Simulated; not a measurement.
# How the atoms of SnI₂ vibrate

SnI₂, cubic, space group Fm3̄m (No. 225); a = 7.606 Å. Drawn are two of the zone-centre modes. The arrows give direction and relative size of each atom's displacement. Modes computed with LDA by linear response (a plane-wave cutoff of 420 eV and 12 × 12 × 12 k-points), at the computed lattice constants.

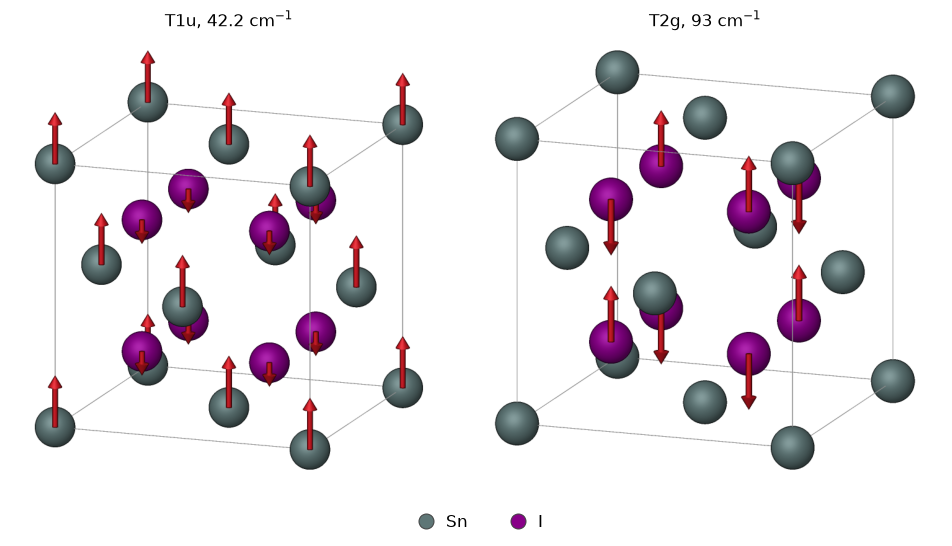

The T1u mode at 42.2 cm⁻¹ is threefold, so the motion can also point elsewhere; in it Sn has 68 % of the kinetic energy. It absorbs infrared light. The T2g mode at 93 cm⁻¹ is threefold, so the motion can also point elsewhere; in it only I atoms move. It absorbs no infrared light. The electric field that a polar vibration sets up near the zone centre splits off a longitudinal mode at a higher frequency, which isn't drawn here.

Away from the zone centre this structure has imaginary frequencies with LDA, so it isn't stable at this level.

The structure was drawn up for calculations; no measured crystal of this kind stands behind it.

Measured cost: 100 s on 8 threads of Arm Neoverse V2, shared host (DFPT phonons, LDA, SnI2, 3 atoms, k-mesh 12×12×12, cutoff 420 eV).
